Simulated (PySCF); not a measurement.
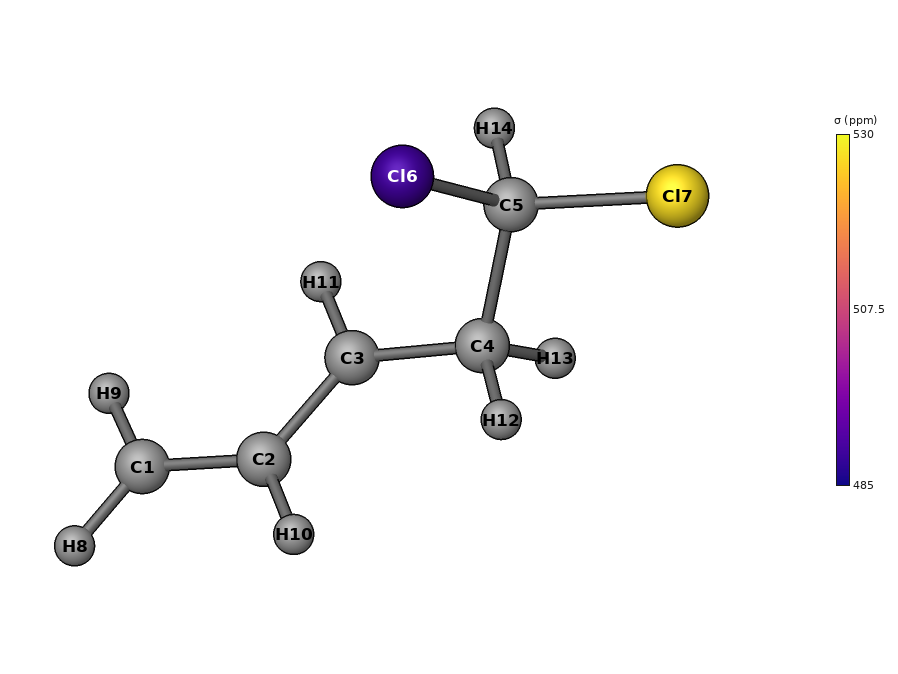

Atoms are coloured by their isotropic NMR shieldings (Cl only, the others grey). State: charge +1, singlet. Geometry: an end point of a reaction path computed with GFN2-xTB. Level of theory: GIAO PBE0/pcSseg-1 NMR shielding, non-relativistic, gas phase (PySCF 2.14.0).

List the isotropic NMR shieldings of the Cl atoms.

| atom | σ (ppm) |
| --- | --- |
| Cl6 | 489.7 |
| Cl7 | 527.1 |

The PBE0/pcSseg-1 NMR shielding run behind this (14 atoms in its input) needed 12 s (wall time) on one thread of AMD EPYC 9R14, with a peak memory of 0.8 GiB. The host was shared with other jobs, which can slow a run.
